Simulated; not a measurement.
## Ru³⁺: atomic calculation

The Ru³⁺ ion in the configuration [Kr] 4d5 (4d: 4 up, 1 down). Computed at this level: scalar-relativistic Kohn-Sham, LDA (Slater exchange, Perdew-Wang correlation), spin-polarised, spherical densities, finite nucleus (the in-house radial solver).

## Input file
```
Z 44
configuration [Kr] 4d4 4d1
relativity scalar-relativistic
functional lda,pw
spin polarised
nucleus finite rms 4.4809 fm
c 137.035999084
```

Energies in input and log are in hartree, lengths in bohr (the nuclear radius in fm).

## The program's output
```
1s      1   1.0000        -806.39493459
2s      1   1.0000        -117.10379718
2p      1   3.0000        -105.09213137
3s      1   1.0000         -21.67837146
3p      1   3.0000         -17.73199161
3d      1   5.0000         -11.36244496
4s      1   1.0000          -4.11675408
4p      1   3.0000          -3.00500162
4d      1   4.0000          -1.41464241
1s      2   1.0000        -806.39476802
2s      2   1.0000        -117.08621579
2p      2   3.0000        -105.07835094
3s      2   1.0000         -21.66588305
3p      2   3.0000         -17.71839068
3d      2   5.0000         -11.34427748
4s      2   1.0000          -4.03889036
4p      2   3.0000          -2.92398079
4d      2   1.0000          -1.33454365
Etot -4524.172672773009
Ekin 4677.084016135105
Encl -10865.607233616021
Eh 1792.1726164094869
Exc -127.8220717015806
err 2.9752323951594327e-09
it 14
```

## Slater integrals of the outer shells (hartree)

| integral | value |
| --- | --- |
| F0(4d,4d) | 0.6302 |
| F2(4d,4d) | 0.3178 |
| F4(4d,4d) | 0.2086 |
| F0(4d,4p) | 0.7039 |
| F2(4d,4p) | 0.3480 |
| G1(4d,4p) | 0.4365 |
| G3(4d,4p) | 0.2670 |
| F0(4d,4s) | 0.7266 |

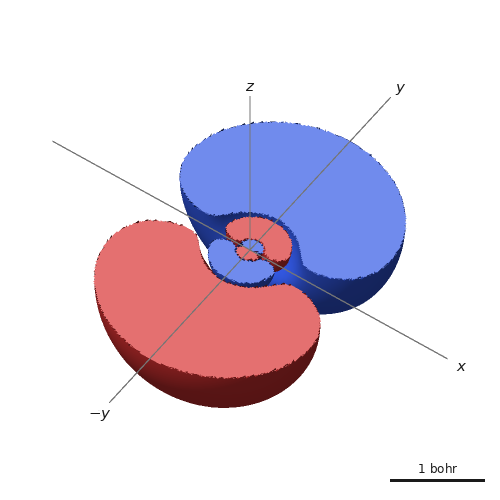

*One occupied orbital of down spin is shown. The surface of constant |ψ| that holds about 90 % of the electron is drawn, blue where ψ is positive and red where it is negative, with the half in front of the xy plane cut away and the cut face painted. The radial function comes from the spherical calculation and is multiplied by a real spherical harmonic; the overall sign is chosen so that the largest lobe of P(r) is positive; at the scalar-relativistic level it is the large component.*

It is 4p(y) of down spin. It has the nodal plane xz and 2 radial nodes, at r = 0.151 and 0.488 bohr. The outermost maximum of P² lies at 0.975 bohr, ⟨r⟩ = 1.11 bohr, 90 % of the charge lies within 1.64 bohr, and the eigenvalue is −79.6 eV, with 3 electrons in the shell for this spin.

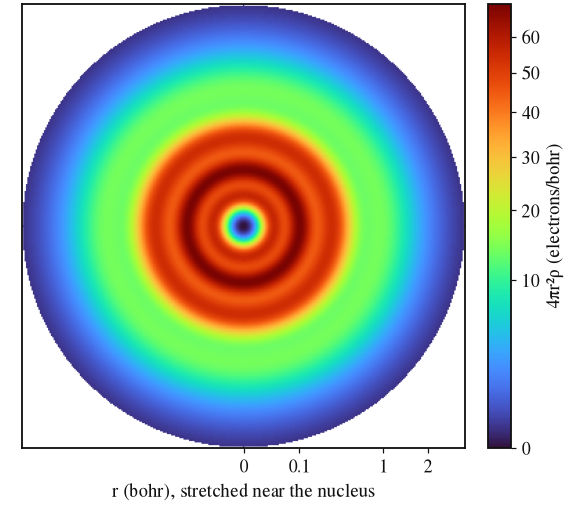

*The radial density 4πr²ρ as a disc about the nucleus, with the radius drawn as r to the power 0.4.*

There are 4 maxima, at r = 0.0235, 0.104, 0.319 and 0.931 bohr, parted by minima at 0.0467, 0.205 and 0.756 bohr, inside which lie 2.0, 11.1 and 29.2 electrons. The outermost maximum rises little above the minimum before it.

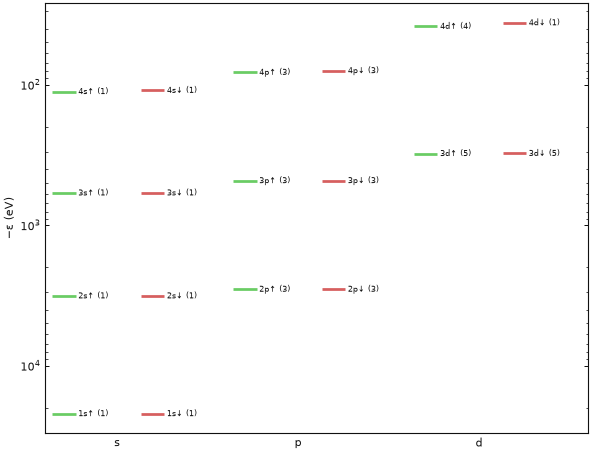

*All occupied levels, on a logarithmic scale of binding energy, are drawn by angular momentum (occupations in brackets, up spins at the left of each column and down spins at the right).*

The highest occupied level is 4d down at −36.3 eV. The highest 4 occupied levels, from the top down, are 4d down (−36.3 eV), 4d up (−38.5 eV), 4p down (−79.6 eV), 4p up (−81.8 eV). The largest exchange splitting (down less up) among the shells drawn in both spins is that of 4p, 2.20 eV.

## Key numbers

```tsv
quantity	value
outcome	converged
total energy	−4524.1727 hartree
kinetic energy	4677.0840 hartree
electron–nucleus energy	−10865.6072 hartree
Hartree energy	1792.1726 hartree
exchange–correlation energy	−127.822072 hartree
radius at density 0.001 e/bohr³	3.22 bohr
SCF iterations	14
hardware	1 CPU thread, shared host
wall time	5.3 s
```
